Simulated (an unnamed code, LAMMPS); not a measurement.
# Relaxing amorphous 30In2O3-33ZnO-37SnO2 (mol %) (98 atoms), part 2 of 3

Wanted: the relaxed structure of amorphous 30In2O3-33ZnO-37SnO2 (mol %) (98 atoms) and its electronic structure.

unnamed code; Kohn-Sham DFT, PBE, PAW (set soft_2), plane waves.

The cell: 18 In, 10 Zn, 11 Sn and 59 O. The quench rate of 100 K/ps is orders of magnitude faster than experiment. The starting topology of bonds comes from the classical model. Sampling is at Γ alone, for a cell whose shortest periodic width is 11 Å.

So far. Step 3 (Single point at the start): Neighbours are counted within 2.73 Å (O-In), 2.48 Å (O-Sn), 2.50 Å (O-Zn).

## (4) Relaxation

The atoms are relaxed in the fixed cell, aiming at the force tolerance of the input.

The input, input.yaml:

```yaml
crystal:
  lattice:
    - [10.94262, 0.0, 0.0]
    - [0.0, 10.94262, 0.0]
    - [0.0, 0.0, 10.94262]
  atoms:
    [... the 98 atom lines of step 3 ...]
kpoints:
  mp_grid: { grid: [1, 1, 1] }
hamiltonian:
  xc: pbe
scf:
  occupations: { method: gaussian, width: 0.05 }
output:
  forces: true
relax:
  f_tol: 0.05
  max_steps: 120
```

The run is started by

```
> dft run input.yaml --threads 4 --pin off --max-ram 8192MiB --backend cpu --events-out ev --progress --plain --runs-dir out
```

Numbers of over 12 decimals in the logs are rounded to 6 here.

Log:

```text
[...]
Crystal: 98 atoms, lattice volume = 1310.280 Å³
Basis set: ecut = 420 eV, 25677 PW (Γ), exchange–correlation on 150×150×150 points (8 copies of the dense FFT grid, shifted against one another)
Bands: 529, of which v1, the nominal top of the filled ones, is band 431 counted from 1 (430 counted from 0)
Symmetry: 1 space group operations
[...]
k-points: 1
[...]
SCF iter   1: F=—  HF=-233686.209726 eV  |F-HF|=—  |Δ(HF+E_count)|=         —  Δρ=2.57e-3  dr2=7.54e-2  ethr=1.77e-3  ⟨swp⟩=6.0  Hψ=2194  notcnv=0  defer=3
[...]
SCF iter   7: F=-233686.214252 eV  HF=-233686.214248 eV  |F-HF|=3.76e-6  |Δ(HF+E_count)|=   6.06e-6  Δρ=2.40e-5  dr2=8.25e-6  ethr=7.25e-9  ⟨swp⟩=4.0  Hψ=1376  notcnv=0
SCF 1 converged in 7 iterations: F = -233686.214252 eV  dr2 = 8.25e-6
[...]
relax step   1: F+E_penalty+E_count = -233686.21425193 eV  Δ(F+E_penalty+E_count) = +0.000e0 eV  max|allowed force component| = 8.965e-1 eV/Å  Δτ_max = 0.0000 Å  (7 SCF iters, dr2 threshold 6.25e-5 eV, accepted)
[...]
relax step   2: F+E_penalty+E_count = -233687.48432884 eV  Δ(F+E_penalty+E_count) = -1.270e0 eV  max|allowed force component| = 4.099e-1 eV/Å  Δτ_max = 0.1305 Å  (8 SCF iters, dr2 threshold 5.02e-5 eV, accepted)
[...]
relax step   3: F+E_penalty+E_count = -233687.76090240 eV  Δ(F+E_penalty+E_count) = -2.766e-1 eV  max|allowed force component| = 2.924e-1 eV/Å  Δτ_max = 0.0638 Å  (7 SCF iters, dr2 threshold 1.05e-5 eV, accepted)
relax step   4: F+E_penalty+E_count = -233688.01187554 eV  Δ(F+E_penalty+E_count) = -2.510e-1 eV  max|allowed force component| = 2.323e-1 eV/Å  Δτ_max = 0.2000 Å  (9 SCF iters, dr2 threshold 1.79e-5 eV, accepted)
relax step   5: F+E_penalty+E_count = -233688.08756770 eV  Δ(F+E_penalty+E_count) = -7.569e-2 eV  max|allowed force component| = 1.165e-1 eV/Å  Δτ_max = 0.2000 Å  (7 SCF iters, dr2 threshold 2.75e-5 eV, accepted)
relax step   6: F+E_penalty+E_count = -233688.11148241 eV  Δ(F+E_penalty+E_count) = -2.391e-2 eV  max|allowed force component| = 5.756e-2 eV/Å  Δτ_max = 0.0723 Å  (8 SCF iters, dr2 threshold 3.42e-6 eV, accepted)
[...]
relax step   7: F+E_penalty+E_count = -233688.11612469 eV  Δ(F+E_penalty+E_count) = -4.642e-3 eV  max|allowed force component| = 2.872e-2 eV/Å  Δτ_max = 0.0349 Å  (9 SCF iters, accepted)
SCF converged after 9 iterations
Free energy (F): -233688.116125 eV
[...]
Internal energy: -233688.116125 eV  (E = F + TS)
E sigma→0 (E₀):  -233688.116125 eV
Fermi energy:    8.109188 eV
[...]
--- Forces (eV/Å), atoms counted from 1 ---
  atom   1  In     0.00104026    -0.00686631    -0.00182147
  atom   2  In    -0.00012129    -0.00513737     0.00489612
  atom   3  In     0.00058280     0.00276872     0.00499024
  atom   4  In     0.01401139     0.02455879     0.00047217
  atom   5  In     0.00387384     0.01411080     0.00086122
  atom   6  In    -0.00142725    -0.00869979     0.00784550
  atom   7  In    -0.00066835    -0.02034572    -0.00755622
  atom   8  In    -0.00053863     0.02151250    -0.00038330
  atom   9  In     0.00065780     0.00237734     0.00317683
  atom  10  In    -0.00279083     0.00304396     0.00296842
  atom  11  In     0.00173777    -0.00947013     0.00730410
  atom  12  In     0.00689550    -0.00145871    -0.00652739
  atom  13  In     0.00847043    -0.00308734     0.00996775
  atom  14  In    -0.00670650    -0.00590039     0.00231419
[...]
atom  97  O     -0.00069132    -0.01454482    -0.00181599
  atom  98  O     -0.00108348    -0.00000027     0.00265083
  max |Σ_I F_I| component: 4.11e-5 eV/Å
--- Relaxed structure (7 steps of the walk, 7 accepted, 0 SCFs on fresh bases) ---
  F+E_penalty+E_count = -233688.11612469 eV   max|allowed force component| = 2.872e-2 eV/Å
  atoms:
    - { symbol: In, position: [0.179845, -0.00614425, 0.200757] }
    - { symbol: In, position: [0.250349, 0.091029, 0.860043] }
    - { symbol: In, position: [0.709229, 0.186485, 0.529904] }
    - { symbol: In, position: [0.772005, 0.301705, 0.011733] }
[...]
- { symbol: O, position: [0.761010, 0.693747, 0.193200] }
```

Run time: 1.8 min. Hardware: 4 threads of Arm Neoverse V2, shared host; peak memory 2.1 GiB; 6.9 min of CPU time.

The steps of the relaxation:

```tsv
step	energy less that of the first step (eV)	largest force component (eV/Å)
1	0.0000	0.8965
2	-1.2701	0.4099
3	-1.5467	0.2924
4	-1.7976	0.2323
5	-1.8733	0.1165
6	-1.8972	0.0576
7	-1.9019	0.0287
```

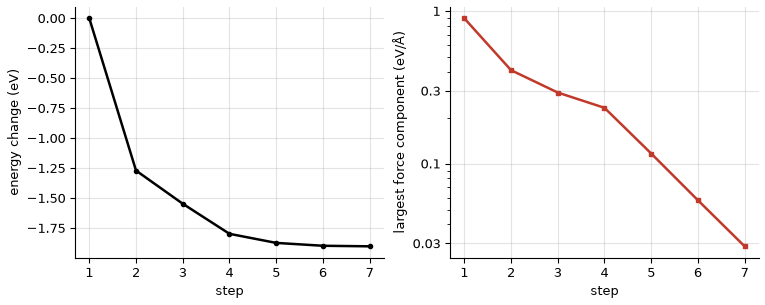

Energy and largest force along the relaxation.

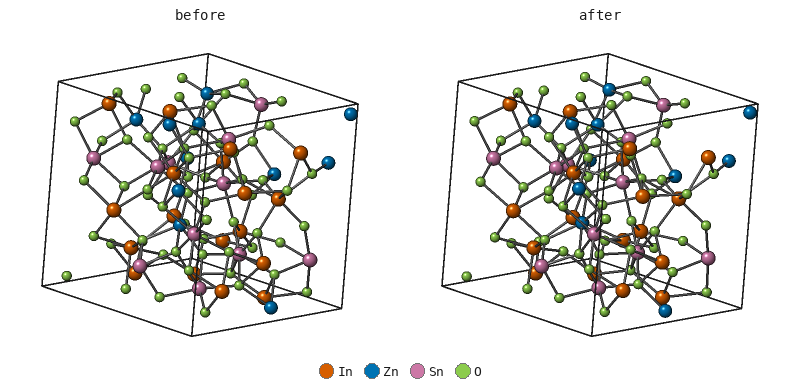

The structure before and after the relaxation, drawn at the same scale. Bonds to atoms that aren't drawn are left out.

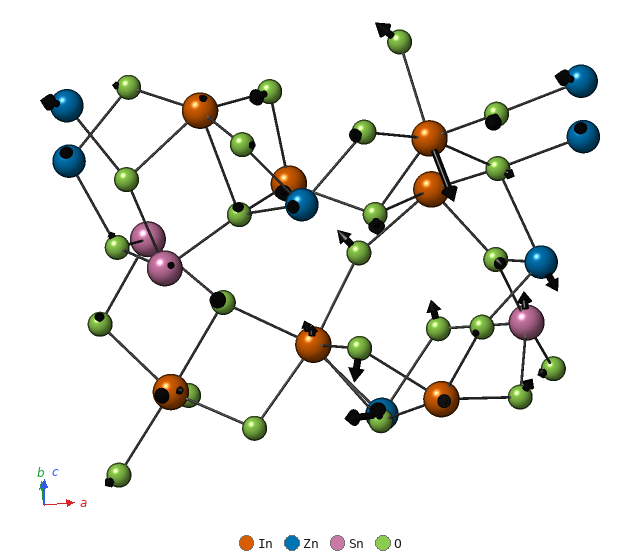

Displacements in the relaxation, exaggerated; the longest in the cell stands for 0.49 Å. Drawn is a slice 4 Å thick, seen at a slant to the ac plane.

The atoms that moved most (Å):

```tsv
atom	dx	dy	dz	length
In17	0.127	-0.450	-0.150	0.491
Zn20	-0.215	0.176	-0.186	0.334
O98	0.247	0.134	-0.163	0.325
Zn28	-0.045	-0.168	0.253	0.307
O48	0.042	0.213	-0.209	0.301
O92	0.184	0.197	0.102	0.288
O65	-0.046	-0.242	0.124	0.276
O86	-0.061	-0.152	0.176	0.241
```

The relaxation changed the energy by -19.4 meV/atom, and atoms moved by 0.15 Å r.m.s., 0.49 Å at most.

## (5) Distances and neighbours after relaxation

Bonds before and after, by the cutoffs listed below:

```tsv
pair	bonds before	bonds after	mean before (Å)	mean after (Å)	spread before (Å)	spread after (Å)
O-In	100	102	2.179	2.209	0.105	0.101
O-Sn	64	64	2.118	2.112	0.116	0.084
O-Zn	43	45	2.074	2.073	0.101	0.134
```

Density 6.30 g/cm³, 13.37 Å³ an atom.

g(r), total and by pair (bins of 0.2 Å):

```tsv
r (Å)	total	O-O	O-In	O-Sn	O-Zn	In-In	In-Sn
1.80	0.06	0.00	0.00	0.00	0.51	0.00	0.00
2.00	1.82	0.00	1.03	6.11	6.18	0.00	0.00
2.20	2.67	0.00	7.81	5.00	2.22	0.00	0.00
2.40	0.42	0.00	1.41	0.42	0.46	0.00	0.00
2.60	0.34	0.76	0.07	0.00	0.38	0.00	0.00
2.80	0.87	2.21	0.06	0.00	0.33	0.00	0.00
3.00	1.08	2.44	0.21	0.00	0.29	0.34	0.29
3.20	1.34	2.16	0.24	0.16	0.52	2.50	2.01
3.40	1.08	1.48	0.21	0.00	0.45	2.27	2.72
3.60	0.88	0.84	0.53	0.60	1.01	1.73	1.59
3.80	1.00	0.55	0.92	1.23	1.04	1.82	2.19
4.00	1.13	0.63	1.31	1.70	1.27	2.21	1.65
4.20	0.98	0.97	1.33	1.00	0.94	0.90	1.04
4.40	0.87	0.74	1.04	1.13	1.09	0.51	0.40
4.60	0.98	0.50	1.72	1.71	1.26	0.30	0.00
4.80	0.99	0.48	1.45	1.59	1.80	0.28	0.69
5.00	1.04	0.84	1.38	1.29	1.10	0.26	0.63
5.20	1.06	1.21	1.02	1.07	1.25	0.60	0.69
5.40	0.94	1.27	0.90	0.43	0.79	0.77	1.27
```

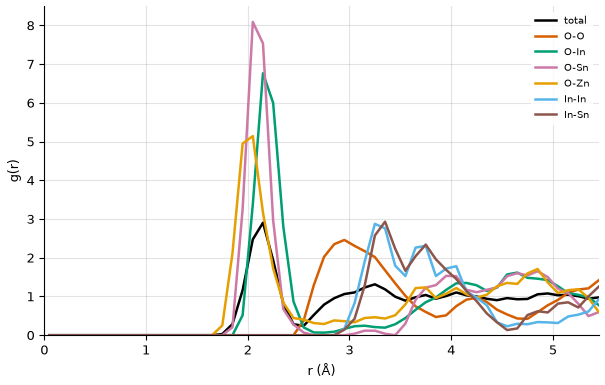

Pair distribution functions, lightly smoothed.

Bonds by pair of elements; cutoffs follow the first minimum of g(r), held within bounds set by covalent radii, and pairs that aren't listed don't count as bonded:

```tsv
pair A-B	cutoff (Å)	bonds	mean length (Å)	spread (Å)	shortest (Å)	B about A	A about B
O-In	2.73	102	2.21	0.101	2.01	1.73	5.67
O-Sn	2.73	64	2.11	0.084	1.98	1.08	5.82
O-Zn	2.5	45	2.07	0.134	1.85	0.763	4.5
```

How many atoms have how many bonded neighbours:

```tsv
element	mean	3	4	5	6
In	5.67	0	0	6	12
O	3.58	26	32	1	0
Sn	5.82	0	0	2	9
Zn	4.5	0	6	3	1
```

Bond angles, per cent of each kind in bins of 5°:

```tsv
angle (°)	O-In-O	O-Sn-O	O-Zn-O	In-O-Sn	In-O-In
70–75	5.4	1.9	2.5	0.0	0.0
75–80	18.3	11.6	8.6	0.0	0.0
80–85	8.8	14.8	9.9	1.3	1.5
85–90	7.5	11.6	9.9	2.6	4.5
90–95	10.4	14.8	9.9	9.1	25.4
95–100	7.1	9.7	3.7	16.9	13.4
100–105	9.2	6.5	6.2	15.6	7.5
105–110	3.8	3.2	12.3	10.4	6.0
110–115	2.9	4.5	7.4	2.6	6.0
115–120	2.5	1.3	4.9	2.6	9.0
120–125	1.7	0.0	4.9	10.4	3.0
125–130	2.5	0.0	2.5	6.5	4.5
130–135	0.4	0.0	2.5	2.6	9.0
135–140	2.5	0.6	3.7	7.8	4.5
140–145	0.8	1.3	0.0	6.5	1.5
145–150	4.6	0.6	1.2	2.6	3.0
150–155	2.1	0.6	1.2	1.3	0.0
155–160	1.7	1.9	1.2	1.3	1.5
160–165	2.1	3.9	4.9	0.0	0.0
165–170	2.9	5.2	1.2	0.0	0.0
170–175	2.1	3.9	0.0	0.0	0.0
175–180	0.8	1.9	1.2	0.0	0.0
```

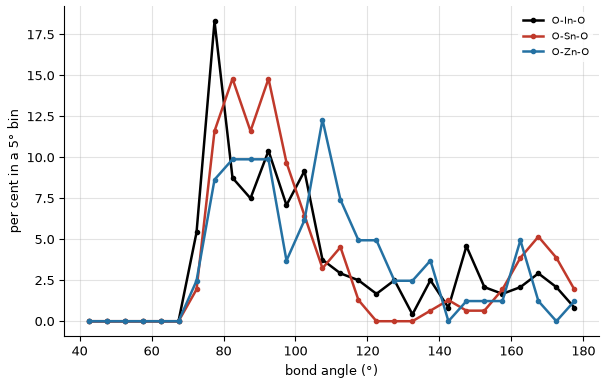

Distributions of the most common bond angles.

Bond angles (no mean is given where the spread exceeds 20°):

```tsv
angle	count	mean (°)	spread (°)
O-In-O	240	-	-
O-Sn-O	155	-	-
O-Zn-O	81	-	-
In-O-Sn	77	114	18.2
In-O-In	67	109	17.8
```

Bond length by coordination (bonds to H left out):

```tsv
element	coordination	atoms	mean bond length (Å)
In	5	6	2.16
In	6	12	2.23
O	3	26	2.10
O	4	32	2.18
O	5	1	2.25
Sn	5	2	2.05
Sn	6	9	2.12
Zn	4	6	2.02
Zn	5	3	2.12
Zn	6	1	2.19
```

Rings of the network by King's shortest-path rule, up to 12 atoms, one path for each pair of neighbours; H, halogens, alkali and alkaline-earth atoms are left out, and the last column divides by all other atoms, bonded or not:

```tsv
ring size (atoms)	rings	per network atom
4	71	0.724
6	177	1.81
8	80	0.816
10	1	0.01
```

For some of the pairs, g(r) has its first main peak near 3.0 Å (O-O), 2.2 Å (O-In), 2.1 Å (O-Sn), 2.0 Å (O-Zn), 3.3 Å (In-In) and 3.3 Å (In-Sn). Counting bonds as in the table, 67 % of In atoms have 6, 54 % of O atoms have 4, 82 % of Sn atoms have 6 and 60 % of Zn atoms have 4 bonded neighbours. Rings of 6 atoms are the most common (54 % of those counted); sizes run from 4 to 10.

(Part 2 of 3 ends here.)

[Logs are printed without paths, hosts, clocks, repeated set-up lines and the standing remarks that a program may print on its own settings, such as how far it seeks lower states.]

[Hosts, paths, dates, database ids (printed as entryN), source tags and the programs' standing remarks are cut or masked in the printed files.]
